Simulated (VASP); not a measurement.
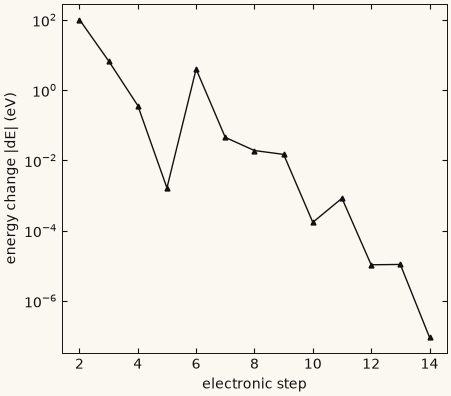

The plot shows the electronic steps of a calculation: energy change |dE|.

KBr (2 atoms in the cell), run with VASP.

INCAR
```
ENCUT = 520.000000
SIGMA = 0.010000
EDIFF = 1.00e-07
ALGO = Normal
METAGGA = R2SCAN
IBRION = -1
ISIF = 2
ISMEAR = 0
NELM = 120
NSW = 0
LASPH = .TRUE.
LCHARG = .FALSE.
LWAVE = .FALSE.
LREAL = .FALSE.
PREC = Normal
NBANDS = 20
```

KPOINTS
```
KPOINTS created by Atomic Simulation Environment
0
Gamma
6 6 6
0 0 0
```

POSCAR
```
K  Br
 1.0000000000000000
     0.0000000000000000    3.6145333083000000    3.6145333083000000
     3.6145333083000000    0.0000000000000000    3.6145333083000000
     3.6145333083000000    3.6145333083000000    0.0000000000000000
 K   Br
   1   1
Cartesian
  0.0000000000000000  0.0000000000000000  0.0000000000000000
  1.8072666541500000  1.8072666541500000  1.8072666541500000
```

Question: How did this run end?

Answer: It converged, after 14 steps. The energy change falls unevenly and jumps up by a factor of two or more twice on the way down, most sharply at step 6 (by about 3 orders of magnitude). The jump at step 6 comes where the charge density, held fixed for the first 5 steps, starts to be updated.

Time and hardware: the VASP run behind this (2 atoms in its input) took 54 s of wall time on one MPI rank of Intel Xeon Platinum 8488C. Launch command: `mpirun -np 1 vasp_std`. The host was shared with other jobs.
